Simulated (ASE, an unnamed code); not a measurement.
# How settings change the result for rock-salt NiO, an end member of the MnO–NiO series (512 atoms), part 2 of 3

Aim: see how far forces, energy and pressure of rock-salt NiO, an end member of the MnO–NiO series (512 atoms) move when the settings change, and what each change costs. A setting counts as converged where the r.m.s. difference of forces stays under 1 % of the r.m.s. force.

unnamed code; Kohn-Sham DFT, PBE, PAW (set soft_2), plane waves.

The cell: 256 Ni and 256 O. Without a Hubbard term or exact exchange, open shells on Ni are likely too delocalised. The Brillouin zone is sampled at Γ only, in a cell whose shortest periodic width is 17 Å.

So far. Step 3 (Dispersion D3(BJ)+ATM): Forces differ from the reference by 3.0 meV/Å r.m.s., 1.5 % of their size; the pressure by -2.7 GPa.

## Step 4: Functional RPBE

This functional strengthens the gradient correction of exchange, which tends to weaken binding against PBE.

This step: Kohn-Sham DFT, RPBE, PAW (set soft_2), plane waves (unnamed code).

Input file input.yaml:

```yaml
crystal:
  lattice:
    - [16.708, 0.0, 0.0]
    - [0.0, 16.708, 0.0]
    - [0.0, 0.0, 16.708]
  atoms:
    [... the 512 atom lines of step 2 ...]
magnetization:
  spin_polarized: true
kpoints:
  mp_grid: { grid: [1, 1, 1] }
hamiltonian:
  xc: rpbe
scf:
  occupations: { method: fermi_dirac, width: 0.025 }
output:
  forces: true
  stress: true
  populations: true
  dos:
    method: { smearing: { sigma: 0.08 } }
    de: 0.1
    projected: { site_lists: { Ni: [Ni], O: [O] } }
  eigenvalues: true
```

On the command line:

```console
dft run input.yaml --threads 32 --pin off --max-ram 143360MiB --backend cuda --events-out ev --progress --plain --runs-dir out
```

Numbers of over 12 decimals in the logs are rounded to 6 here.

The program printed:

```text
[...]
GPU FFT provider: cuFFT
GPU libraries: cuBLAS 13.8.1, cuFFT 12.4.0, cuSOLVER 12.3.2
[...]
Crystal: 512 atoms, lattice volume = 4664.160 Å³
Basis set: ecut = 420 eV, 91287 PW (Γ), exchange–correlation on 240×240×240 points (8 copies of the dense FFT grid, shifted against one another)
Bands: 3994, of which v1, the nominal top of the filled ones, is band 3072 counted from 1 (3071 counted from 0)
Symmetry: 1 space group operations
[...]
k-points: 1
[...]
Starting moments: Σ|m| = 512 μB on 256 of 512 sites
[...]
GPU buffer pool allocated for 1728000 grid points (all kernels)
[...]
SCF iter   1: F=—  HF=-1642374.960804 eV  |F-HF|=—  |Δ(HF+E_count)|=         —  Δρ=2.83e-1 (↑2.83e-1 ↓2.72e-1)  dr2=6.95e3  dr2_m=1.24e3  M=-5.433 μB ∫|m|=109.645 μB  β_m=0.30  ethr=3.10e-3
[...]
SCF iter   4: F=—  HF=-1641591.816119 eV  |F-HF|=—  |Δ(HF+E_count)|=    1.62e1  Δρ=6.72e-2 (↑6.33e-2 ↓6.72e-2)  dr2=8.25e2  dr2_m=1.84e1  M=-12.559 μB ∫|m|=329.852 μB  β_m=0.09  ethr=2.40e-3
[...]
SCF iter  17: F=—  HF=-1641617.400475 eV  |F-HF|=—  |Δ(HF+E_count)|=   1.16e-1  Δρ=5.62e-3 (↑5.03e-3 ↓5.62e-3)  dr2=2.54e-1  dr2_m=1.14e0  M=-17.820 μB ∫|m|=420.686 μB  β_m=0.60  ethr=4.29e-5
[...]
spin=Collinear: Resta preconditioning applied to the charge; magnetization (m = ρ↑ − ρ↓) channel mixes plain (no charge-response kernel on spin).
SCF iter  18: F=—  HF=-1641617.618908 eV  |F-HF|=—  |Δ(HF+E_count)|=   2.18e-1  Δρ=4.96e-3 (↑3.90e-3 ↓4.96e-3)  dr2=3.35e-1  dr2_m=7.54e-1  M=-17.651 μB ∫|m|=421.223 μB  β_m=0.80  ethr=4.13e-6
SCF iter  19: F=—  HF=-1641618.131066 eV  |F-HF|=—  |Δ(HF+E_count)|=   5.12e-1  Δρ=4.99e-3 (↑4.99e-3 ↓4.60e-3)  dr2=2.80e0  dr2_m=1.88e-1  M=-17.946 μB ∫|m|=422.098 μB  β_m=0.34  ethr=4.13e-6
[...]
SCF iter  44: F=—  HF=-1641617.720713 eV  |F-HF|=—  |Δ(HF+E_count)|=   6.95e-7  Δρ=1.45e-6 (↑1.27e-6 ↓1.45e-6)  dr2=1.72e-7  dr2_m=3.13e-8  M=-17.949 μB ∫|m|=422.406 μB  β_m=0.50  ethr=5.81e-12
SCF iter  45: F=-1641617.720713 eV  HF=-1641617.720713 eV  |F-HF|=4.03e-8  |Δ(HF+E_count)|=  4.66e-10  Δρ=8.95e-7 (↑8.95e-7 ↓7.54e-7)  dr2=4.97e-8  dr2_m=1.48e-8  M=-17.949 μB ∫|m|=422.406 μB  ethr=1.63e-12
SCF 1 converged in 45 iterations: F = -1641617.720713 eV  dr2 = 4.97e-8
[...]
some or all of what a close reads of its open shells is tried by no SCF: some or all of their fillings by name were not asked, since the model of its bands would take too long in so large a cell. Whether a lower state lies along it is not known (a run that goes on reads the state that it goes on from)
SCF converged after 45 iterations
Magnetization: -17.9487 μB (3063.0256 up, 3080.9744 down)
Absolute magnetization: 422.9406 μB (∫|ρ↑−ρ↓|, with the PAW one-centre terms)
[...]
Per-site moments (μB) at R_I (Å): [(-1.493263, 0.853268), (-0.096292, 0.849977), (1.429082, 0.865393), (-0.00813289, 0.847048), (-1.431407, 0.858348), [...]
Free energy (F): -1641617.720713 eV
[...]
Internal energy: -1641617.709570 eV  (E = F + TS)
E sigma→0 (E₀):  -1641617.715142 eV
Entropy (-TS):   -0.011143 eV (-0.022 meV/atom)
Fermi energy:    14.615065 eV
[...]
Σ components = -1641617.720713   (vs F -1641617.720713, Δ=0.00e0)
--- Forces (eV/Å), atoms counted from 1 ---
[... 512 lines of forces left out ...]
  max |Σ_I F_I| component: 8.86e-5 eV/Å
--- Stress (GPa, compression-positive) ---
       11.139464       0.010911       0.002374
        0.010911      11.174136       0.015106
        0.002375       0.015107      11.181100
  P = ⅓ Tr σ = 11.1649 GPa (111.649 kbar)
--- Band table (eV) ---
[... left out ...]
--- Löwdin populations: 512 sites ---
  site symbol       q [e]    m [muB]
[... 512 lines, one an atom, left out ...]
  spilling = 0.004529 (of n_electrons = 6144.000000)
```

Run time: 57 s. Hardware: 1 × NVIDIA GB200 with 32 threads of Arm Neoverse V2, shared host; peak memory 5.7 GiB; 2.5 min of CPU time.

That memory is the host's; the program planned up to 64.4 GiB on the GPU.

Forces differ from the reference by 15 meV/Å r.m.s., 7.2 % of their size; the pressure by +6.6 GPa. The magnetic state differs (moment -17.9 against -16.0 μB), so this needn't be the setting's effect alone.

## Step 5: Cutoff 500 eV

The basis is enlarged, to see how much basis error the reference still holds. It goes from 420 to 500 eV.

This step: Kohn-Sham DFT, PBE, PAW (set soft_2), plane waves (unnamed code).

input.yaml, as its differences from that of step 4:

```diff
@@ -12,3 +12,3 @@
 hamiltonian:
-  xc: rpbe
+  xc: pbe
 scf:
@@ -20,3 +20,3 @@
   dos:
-    method: { smearing: { sigma: 0.08 } }
+    method: { smearing: { sigma: 0.1 } }
     de: 0.1
@@ -24 +24,3 @@
   eigenvalues: true
+basis:
+  ecutwfc: "500 eV"
```

The program printed:

```text
[...]
GPU FFT provider: cuFFT
GPU libraries: cuBLAS 13.8.1, cuFFT 12.4.0, cuSOLVER 12.3.2
[...]
Crystal: 512 atoms, lattice volume = 4664.160 Å³
Basis set: ecut = 500 eV, 118265 PW (Γ), exchange–correlation on 250×250×250 points (8 copies of the dense FFT grid, shifted against one another)
Bands: 3994, of which v1, the nominal top of the filled ones, is band 3072 counted from 1 (3071 counted from 0)
Symmetry: 1 space group operations
[...]
k-points: 1
[...]
Starting moments: Σ|m| = 512 μB on 256 of 512 sites
[...]
GPU buffer pool allocated for 1953125 grid points (all kernels)
[...]
SCF iter   1: F=—  HF=-1640644.655228 eV  |F-HF|=—  |Δ(HF+E_count)|=         —  Δρ=2.81e-1 (↑2.81e-1 ↓2.70e-1)  dr2=6.84e3  dr2_m=1.23e3  M=-5.524 μB ∫|m|=110.353 μB  β_m=0.30  ethr=3.10e-3
[...]
SCF iter   4: F=—  HF=-1639868.458363 eV  |F-HF|=—  |Δ(HF+E_count)|=    1.21e1  Δρ=6.74e-2 (↑6.48e-2 ↓6.74e-2)  dr2=8.61e2  dr2_m=1.88e1  M=-11.811 μB ∫|m|=321.134 μB  β_m=0.09  ethr=2.44e-3
[...]
SCF iter  20: F=—  HF=-1639888.609001 eV  |F-HF|=—  |Δ(HF+E_count)|=   8.28e-1  Δρ=2.77e-3 (↑2.77e-3 ↓2.68e-3)  dr2=5.90e-1  dr2_m=1.17e-1  M=-11.854 μB ∫|m|=415.269 μB  β_m=0.51  ethr=2.59e-5
[...]
SCF iter  22: F=—  HF=-1639888.565483 eV  |F-HF|=—  |Δ(HF+E_count)|=   9.59e-3  Δρ=1.24e-3 (↑1.24e-3 ↓1.06e-3)  dr2=7.47e-2  dr2_m=3.77e-2  M=-11.919 μB ∫|m|=415.557 μB  β_m=0.74  ethr=5.29e-6
[...]
SCF iter  35: F=—  HF=-1639888.598002 eV  |F-HF|=—  |Δ(HF+E_count)|=   3.73e-7  Δρ=2.25e-6 (↑2.25e-6 ↓1.82e-6)  dr2=5.37e-7  dr2_m=2.94e-8  M=-11.980 μB ∫|m|=415.622 μB  β_m=0.41  ethr=1.21e-11
SCF iter  36: F=-1639888.598002 eV  HF=-1639888.598002 eV  |F-HF|=5.54e-8  |Δ(HF+E_count)|=   2.84e-8  Δρ=9.79e-7 (↑8.33e-7 ↓9.79e-7)  dr2=7.92e-8  dr2_m=1.37e-8  M=-11.980 μB ∫|m|=415.622 μB  ethr=1.63e-12
SCF 1 converged in 36 iterations: F = -1639888.598002 eV  dr2 = 7.92e-8
[...]
SCF converged after 36 iterations
Magnetization: -11.9802 μB (3066.0099 up, 3077.9901 down)
Absolute magnetization: 416.0202 μB (∫|ρ↑−ρ↓|, with the PAW one-centre terms)
[...]
Per-site moments (μB) at R_I (Å): [(-1.473158, 0.853268), (-0.097325, 0.849977), (1.405032, 0.865393), (-0.00935488, 0.847048), (-1.408093, 0.858348), [...]
Free energy (F): -1639888.598002 eV
[...]
Internal energy: -1639888.577575 eV  (E = F + TS)
E sigma→0 (E₀):  -1639888.587788 eV
Entropy (-TS):   -0.020428 eV (-0.040 meV/atom)
Fermi energy:    14.395453 eV
[...]
Σ components = -1639888.598002   (vs F -1639888.598002, Δ=0.00e0)
--- Forces (eV/Å), atoms counted from 1 ---
[... 512 lines of forces left out ...]
  max |Σ_I F_I| component: 8.54e-5 eV/Å
--- Stress (GPa, compression-positive) ---
        4.480751       0.010376       0.005091
        0.010377       4.517784       0.013766
        0.005093       0.013764       4.521452
  P = ⅓ Tr σ = 4.5067 GPa (45.067 kbar)
--- Band table (eV) ---
[... left out ...]
--- Löwdin populations: 512 sites ---
  site symbol       q [e]    m [muB]
[... 512 lines, one an atom, left out ...]
  spilling = 0.004619 (of n_electrons = 6144.000000)
```

The job ended after 60 s (1 × NVIDIA GB200 with 32 threads; peak memory 5.7 GiB; 2.6 min of CPU time).

That memory is the host's; the program planned up to 79.2 GiB on the GPU.

Forces differ from the reference by 11 meV/Å r.m.s., 5.3 % of their size; the energy by -5.4 meV/atom and the pressure by -0.050 GPa. The magnetic state differs (moment -12.0 against -16.0 μB), so this needn't be the setting's effect alone.

## Step 6: Functional LDA

LDA has no gradient correction and tends to overbind.

This step: Kohn-Sham DFT, LDA, PAW (set soft_2), plane waves (unnamed code).

input.yaml, as its differences from that of step 5:

```diff
@@ -12,3 +12,3 @@
 hamiltonian:
-  xc: pbe
+  xc: lda
 scf:
@@ -24,3 +24 @@
   eigenvalues: true
-basis:
-  ecutwfc: "500 eV"
```

The program printed:

```text
[...]
GPU FFT provider: cuFFT
GPU libraries: cuBLAS 13.8.1, cuFFT 12.4.0, cuSOLVER 12.3.2
[...]
Crystal: 512 atoms, lattice volume = 4664.160 Å³
Basis set: ecut = 420 eV, 91287 PW (Γ)
Bands: 3994, of which v1, the nominal top of the filled ones, is band 3072 counted from 1 (3071 counted from 0)
Symmetry: 1 space group operations
[...]
k-points: 1
[...]
Starting moments: Σ|m| = 512 μB on 256 of 512 sites
[...]
GPU buffer pool allocated for 1728000 grid points (all kernels)
[...]
SCF iter   1: F=—  HF=-1620579.996011 eV  |F-HF|=—  |Δ(HF+E_count)|=         —  Δρ=2.82e-1 (↑2.82e-1 ↓2.72e-1)  dr2=6.97e3  dr2_m=1.27e3  M=-5.259 μB ∫|m|=105.329 μB  β_m=0.30  ethr=3.10e-3
[...]
SCF iter   4: F=—  HF=-1619748.235531 eV  |F-HF|=—  |Δ(HF+E_count)|=    1.09e1  Δρ=9.67e-2 (↑7.93e-2 ↓9.67e-2)  dr2=1.59e3  dr2_m=4.55e1  M=-4.678 μB ∫|m|=281.116 μB  β_m=0.06  ethr=2.16e-3
[...]
SCF iter  43: F=—  HF=-1619732.057993 eV  |F-HF|=—  |Δ(HF+E_count)|=   9.80e-2  Δρ=5.21e-3 (↑5.21e-3 ↓3.14e-3)  dr2=1.68e0  dr2_m=4.06e-1  M=-0.398 μB ∫|m|=329.348 μB  ethr=1.63e-8
[...]
iteration 43: the SCF's residuals had fallen too slowly under its mixing. It goes on by minimising its free energy, and can end on another state than longer mixing would; under `scf.algorithm: density_mixing` no SCF does so, but by `scf.convergence.dm_fallback`
SCF iter  44: F=—  HF=-1619732.287092 eV  |F-HF|=—  |Δ(HF+E_count)|=   2.29e-1  Δρ=4.38e-3 (↑4.38e-3 ↓4.29e-3)  dr2=3.17e0  dr2_m=3.97e-1  M=0.602 μB ∫|m|=330.331 μB  ethr=1.63e-8
SCF iter  45: F=—  HF=-1619732.419696 eV  |F-HF|=—  |Δ(HF+E_count)|=   1.33e-1  Δρ=3.62e-3 (↑2.04e-3 ↓3.62e-3)  dr2=1.70e0  dr2_m=8.09e-2  M=0.326 μB ∫|m|=331.496 μB  ethr=1.63e-8
[...]
SCF iter  53: F=-1619733.799588 eV  HF=-1619733.799589 eV  |F-HF|=1.51e-8  |Δ(HF+E_count)|=   1.05e-8  Δρ=2.75e-7 (↑2.75e-7 ↓2.72e-7)  dr2=1.53e-8  dr2_m=4.93e-10  M=3.656 μB ∫|m|=343.067 μB  ethr=1.63e-12
SCF iter  54: F=-1619733.799588 eV  HF=-1619733.799589 eV  |F-HF|=1.56e-8  |Δ(HF+E_count)|=  4.66e-10  Δρ=2.69e-7 (↑2.69e-7 ↓2.64e-7)  dr2=1.50e-8  dr2_m=4.80e-10  M=3.656 μB ∫|m|=343.067 μB  ethr=1.00e-12
SCF 1 converged in 54 iterations: F = -1619733.799588 eV  dr2 = 1.50e-8
[...]
SCF converged after 54 iterations
Stability not told: the SCF's own minimisation came to no verdict on its close, and a probe of this close did not settle it; the lowest value that the minimisation read is 4.8e-1 (residual 7.0e-1): no lower mode is shown, and none is ruled out
Magnetization: 3.6565 μB (3073.8282 up, 3070.1718 down)
Absolute magnetization: 343.4876 μB (∫|ρ↑−ρ↓|, with the PAW one-centre terms)
[...]
Per-site moments (μB) at R_I (Å): [(-0.996476, 0.853268), (-0.083559, 0.849977), (1.235595, 0.865393), (-0.017661, 0.847048), (-1.249968, 0.858348), [...]
Free energy (F): -1619733.799588 eV
[...]
Internal energy: -1619733.619237 eV  (E = F + TS)
E sigma→0 (E₀):  -1619733.709413 eV
Entropy (-TS):   -0.180351 eV (-0.352 meV/atom)
Fermi energy:    13.903667 eV
[...]
Σ components = -1619733.799588   (vs F -1619733.799588, Δ=0.00e0)
--- Forces (eV/Å), atoms counted from 1 ---
[... 512 lines of forces left out ...]
  max |Σ_I F_I| component: 2.40e-5 eV/Å
--- Stress (GPa, compression-positive) ---
      -16.337768       0.011013       0.010517
        0.011013     -16.033744      -0.007986
        0.010517      -0.007986     -16.069331
  P = ⅓ Tr σ = -16.1469 GPa (-161.469 kbar)
--- Band table (eV) ---
[... left out ...]
--- Löwdin populations: 512 sites ---
  site symbol       q [e]    m [muB]
[... 512 lines, one an atom, left out ...]
  spilling = 0.004745 (of n_electrons = 6144.000000)
```

Run time: 12 min. Hardware: 1 × NVIDIA GB200 with 32 threads; peak memory 25 GiB.

That memory is the host's; the program planned up to 64.5 GiB on the GPU.

Forces differ from the reference by 95 meV/Å r.m.s., 47 % of their size; the pressure by -21 GPa. The magnetic state differs (moment 3.7 against -16.0 μB), so this needn't be the setting's effect alone.

## Step 7: Cutoff 200 eV

A lower cutoff means fewer plane waves; the question is what that does to the forces. It goes from 420 to 200 eV.

This step: Kohn-Sham DFT, PBE, PAW (set soft_2), plane waves (unnamed code).

input.yaml, the sections that differ from step 6:

```yaml
hamiltonian:
  xc: pbe
output:
  forces: true
  stress: true
  populations: intrinsic
  dos:
    method: { smearing: { sigma: 0.15 } }
    de: 0.1
    projected: { site_lists: { Ni: [Ni], O: [O] } }
  eigenvalues: true
basis:
  ecutwfc: "200 eV"
# crystal, magnetization, kpoints, scf: as in step 6
```

The program printed:

```text
Warning: basis.ecutwfc = 200 eV is below the records' recommended 420 eV, and the density's cutoff is lower with it unless basis.ecutrho_ratio is high enough to keep the records' density cutoff: compare with a run at a higher cutoff
[...]
GPU FFT provider: cuFFT
GPU libraries: cuBLAS 13.8.1, cuFFT 12.4.0, cuSOLVER 12.3.2
[...]
Crystal: 512 atoms, lattice volume = 4664.160 Å³
Basis set: ecut = 200 eV, 30047 PW (Γ), exchange–correlation on 160×160×160 points (8 copies of the dense FFT grid, shifted against one another)
Bands: 3994, of which v1, the nominal top of the filled ones, is band 3072 counted from 1 (3071 counted from 0)
Symmetry: 1 space group operations
[...]
k-points: 1
[...]
Starting moments: Σ|m| = 512 μB on 256 of 512 sites
[...]
GPU buffer pool allocated for 512000 grid points (all kernels)
[...]
SCF iter   1: F=—  HF=-1635794.695217 eV  |F-HF|=—  |Δ(HF+E_count)|=         —  Δρ=2.55e-1 (↑2.55e-1 ↓2.49e-1)  dr2=5.56e3  dr2_m=1.32e3  M=-5.216 μB ∫|m|=100.375 μB  β_m=0.30  ethr=3.10e-3
[...]
SCF iter  16: F=—  HF=-1634749.728465 eV  |F-HF|=—  |Δ(HF+E_count)|=   2.09e-1  Δρ=7.29e-3 (↑7.23e-3 ↓7.29e-3)  dr2=5.69e-2  dr2_m=2.24e0  M=3.863 μB ∫|m|=238.745 μB  β_m=0.30  ethr=1.53e-6
[...]
spin-set hold released at iteration 16 (site moments' squared step at or under half its running peak, from the soft ceiling on): the magnetisation degrees of freedom join the quasi-Newton model from the next iteration; the mixer history was flushed
SCF iter  17: F=—  HF=-1634750.022234 eV  |F-HF|=—  |Δ(HF+E_count)|=   2.94e-1  Δρ=7.14e-3 (↑7.14e-3 ↓7.12e-3)  dr2=8.66e-2  dr2_m=2.15e0  M=4.274 μB ∫|m|=240.313 μB  β_m=0.65  ethr=9.26e-7
[...]
SCF iter  84: F=-1634758.768133 eV  HF=-1634758.768133 eV  |F-HF|=1.40e-9  |Δ(HF+E_count)|=  9.31e-10  Δρ=8.16e-8 (↑8.16e-8 ↓6.41e-8)  dr2=2.35e-9  dr2_m=8.73e-11  M=4.231 μB ∫|m|=317.169 μB  ethr=1.00e-12
SCF 1 converged in 84 iterations: F = -1634758.768133 eV  dr2 = 2.35e-9
[...]
SCF converged after 84 iterations
[...]
Magnetization: 4.2312 μB (3074.1156 up, 3069.8844 down)
Absolute magnetization: 317.0000 μB (∫|ρ↑−ρ↓|, with the PAW one-centre terms)
[...]
Per-site moments (μB) at R_I (Å): [(-1.062074, 0.853268), (-0.066822, 0.849977), (1.142367, 0.865393), (-0.00830066, 0.847048), (-1.181099, 0.858348), [...]
Free energy (F): -1634758.768133 eV
[...]
Internal energy: -1634758.503720 eV  (E = F + TS)
E sigma→0 (E₀):  -1634758.635926 eV
Entropy (-TS):   -0.264413 eV (-0.516 meV/atom)
Fermi energy:    13.669703 eV
[...]
--- Forces (eV/Å), atoms counted from 1 ---
[... 512 lines of forces left out ...]
  max |Σ_I F_I| component: 1.54e-1 eV/Å
--- Stress (GPa, compression-positive) ---
      -30.765241      -0.072440      -0.126227
       -0.072440     -30.234917      -0.028025
       -0.126227      -0.028025     -30.851676
  P = ⅓ Tr σ = -30.6173 GPa (-306.173 kbar)
--- Band table (eV) ---
[... left out ...]
--- intrinsic populations: 512 sites ---
  site symbol       q [e]    m [muB]
[... 512 lines, one an atom, left out ...]
  spilling = 0.000000 (of n_electrons = 6144.000000)
```

Wall time 8.3 min (1 × NVIDIA GB200 with 32 threads); peak memory 28 GiB; 56 min of CPU time.

That memory is the host's; the program planned up to 33.6 GiB on the GPU.

The program notes that the cutoff lies under the one recommended for these potentials.

Forces differ from the reference by 309 meV/Å r.m.s., 152 % of their size; the energy by +10014 meV/atom and the pressure by -35 GPa. The magnetic state differs (moment 4.2 against -16.0 μB), so this needn't be the setting's effect alone.

## Step 8: The ladder side by side

Each row is set against the plane-wave reference (Kohn-Sham DFT, PBE, PAW (set soft_2), plane waves; r.m.s. force component 0.203 eV/Å). Energies are set beside the reference only for runs with its functional, potentials and electron count. The program adds a Pulay correction for the finite basis to its stress, so pressure follows the cutoff otherwise than in a code without one. Times are for 1 × NVIDIA GB200 with 32 threads of Arm Neoverse V2, shared host. The reference's time includes ELF and grids, which some other runs skip.

```csv
run,"Δ force, r.m.s. (meV/Å)",share of r.m.s. force (%),Δ energy (meV/atom),Δ pressure (GPa),cycles,time,host memory (GiB),planned on the GPU (GiB),moment (μB)
reference,-,-,-,-,45,55 s,5.6,64,-16.0
dispersion D3(BJ)+ATM,3.00,1.48,-,-2.73,45,56 s,5.6,64,-16.0
functional RPBE †,14.5,7.15,-,6.61,45,57 s,5.7,64,-17.9
cutoff 500 eV †,10.7,5.27,-5.40,-0.0498,36,60 s,5.7,79,-12.0
functional LDA †,94.7,46.6,-,-20.7,54,12 min,25,64,3.7
cutoff 200 eV †,309,152,10014,-35.2,84,8.3 min,28,34,4.2
```

† The run ended on another magnetic state or by a fallback minimiser, so its differences needn't be the setting's alone.

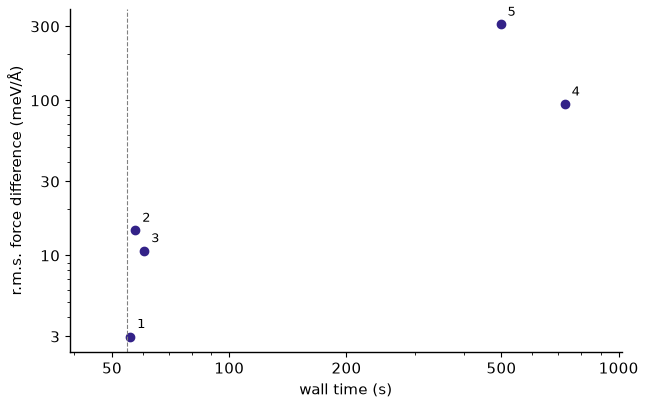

Force difference from the reference against wall time; the dashed line marks the reference's time. Points: 1 dispersion D3(BJ)+ATM; 2 functional RPBE; 3 cutoff 500 eV; 4 functional LDA; 5 cutoff 200 eV.

(Continued in part 3 of 3.)

[Logs are printed without paths, hosts, clocks, repeated set-up lines and the standing remarks that a program may print on its own settings, such as how far it seeks lower states.]

[Hosts, paths, dates, database ids (printed as entryN), source tags and the programs' standing remarks are cut or masked in the printed files.]
